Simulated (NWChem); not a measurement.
**C4H5N (pyrrole): TPSSh/def2-SVP**

What is the electronic atomisation energy of C4H5N (pyrrole) at TPSSh/def2-SVP? 

Program for the calculation: NWChem 7.3.0.

### 1 Starting point

The species is C4H5N (10 atoms), typed as a singlet with charge 0. SMILES: `c1cc[nH]c1`. The shape is that of a PBE0-D4/def2-TZVP optimisation.

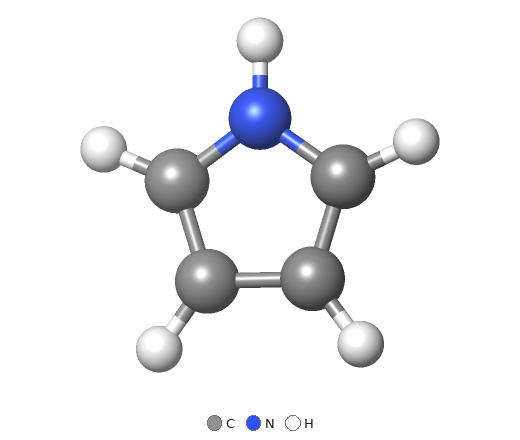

Viewed from a chosen angle; carbon grey, nitrogen blue, hydrogen white.

### 2 A single-point energy at TPSSh/def2-SVP (run 1)

c4h5n.nw reads:

```
start c4h5n
title "C4H5N TPSSh"
memory stack 880 mb heap 220 mb global 1100 mb
charge 0
geometry units atomic noautosym nocenter noautoz
   C   0.72678867  1.12268629 -1.80733407
   C   1.41767254 -1.36891760 -1.11456047
   C   0.17064227 -1.93186702  1.08583663
   N  -1.23852650  0.12491090  1.73552447
   C  -0.91859587  1.99611771 -0.00642507
   H   1.36305945  2.16071285 -3.44194716
   H   2.68624569 -2.61122356 -2.11535942
   H   0.17461069 -3.61750272  2.22930991
   H  -2.34685087  0.24377467  3.26865928
   H  -1.87800982  3.78436554  0.17139816
end
basis spherical bse
   * library def2-SVP
end
dft
   xc xctpssh
   grid fine
   convergence energy 1e-08
   maxiter 100
   mulliken
   noprint "final vectors analysis"
end
task dft energy
```

On the command line:

```
$ nwchem c4h5n.nw > c4h5n.out
```

Standard output:

```text
Northwest Computational Chemistry Package (NWChem) 7.3.0
             --------------------------------------------------------

           Job information
           ---------------

    nwchem branch   = 7.3.0
    use scalapack   = T
    input           = c4h5n.nw
    prefix          = c4h5n.
    data base       = ./c4h5n.db
    status          = startup
    nproc           =        1

           Memory information
           ------------------

    heap     =     28835836 doubles =      220.0 Mbytes
    stack    =    115343361 doubles =      880.0 Mbytes
    global   =    144179200 doubles =     1100.0 Mbytes (distinct from heap & stack)
    total    =    288358397 doubles =     2200.0 Mbytes
    verify   = yes
    hardfail = no

[... 34 lines left out ...]
            Nuclear Dipole moment (a.u.)
[... 104 lines left out ...]
          Convergence on energy requested:  1.00D-08
[... 22 lines left out ...]
          Spatial weights used:  Erf1
[... 4 lines left out ...]
          total energy or number of iterations.
[... 28 lines left out ...]
 2-e energy   =     225.128595
[... 41 lines left out ...]
      One electron energy =     -602.402115962624
[... 2 lines left out ...]
 Nuclear repulsion energy =      161.734864080580
[... 29 lines left out ...]
 center of mass
 --------------
 x =  -0.00874127 y =  -0.00708235 z =   0.03439345

 moments of inertia (a.u.)
 ------------------
         312.293257194651          54.103475242727          80.626936884618
          54.103475242727         223.294713571533          36.913374562898
          80.626936884618          36.913374562898         250.372968565050

     Multipole analysis of the density
     ---------------------------------

     L   x y z        total         alpha         beta         nuclear
     -   - - -        -----         -----         ----         -------
     0   0 0 0     -0.000000    -18.000000    -18.000000     36.000000

     1   1 0 0     -0.465472     -0.086944     -0.086944     -0.291585
[... 8 lines of this table left out ...]
     2   0 0 2    -19.630930    -53.423515    -53.423515     87.216099

 Task  times  cpu:       17.4s     wall:       17.4s
 Total times  cpu:       17.4s     wall:       17.4s
```

Wall time 18 s (1 thread of Intel Xeon 6975P-C (Granite Rapids), shared host); peak memory 0.12 GiB.

### 3 The C atom, same level (run 2)

sp.nw reads:

```
START sp
memory stack 880 mb heap 220 mb global 1100 mb
charge 0

GEOMETRY units angstrom noautosym nocenter noautoz
 C        0.000000       0.000000       0.000000
END

BASIS spherical bse
 * library def2-SVP
END

DFT
 xc xctpssh
 mult 3
 grid fine
 convergence energy 1e-08
 maxiter 100
 mulliken
 print low
END

TASK dft energy
```

Run the same way, it converges to -37.81787 Eh (log not shown).

Run 3 isn't shown in full; the table further down has it.

### 4 The N atom at the same level (run 4)

nw.nw reads:

```
start nw
memory stack 880 mb heap 220 mb global 1100 mb
geometry units angstrom noautosym nocenter noautoz
  N     0.000000    0.000000    0.000000
end
basis spherical bse
  * library def2-SVP
end
dft
  xc xctpssh
  mult 4
  grid fine
  convergence energy 1e-08
  iterations 100
  mulliken
  noprint "final vectors analysis"
end
task dft
```

Run the same way, it converges to -54.54538 Eh (log not shown).

### 5 All runs side by side

| run | level | partner | energy (Eh) | wall time |
| --- | --- | --- | --- | --- |
| 1 | TPSSh/def2-SVP | base | -210.039437 | 18 s |
| 2 | UTPSSh/def2-SVP | atoms | -37.817875 | 0.85 s |
| 3 | UTPSSh/def2-SVP | atoms | -0.499260 | 0.64 s |
| 4 | UTPSSh/def2-SVP | atoms | -54.545381 | 0.81 s |

### 6 Outcome

At TPSSh/def2-SVP:

| quantity | value |
| --- | --- |
| N atom: total energy | -54.54538 Eh |
| N atom: ⟨S²⟩ | 3.753 |
| electronic atomisation energy | 46.974 eV |

What this shows: Taking the molecule apart into free atoms costs 46.97 eV (4532 kJ/mol), before zero-point energy and without spin-orbit coupling. All runs together took 20 s, the longest 18 s.
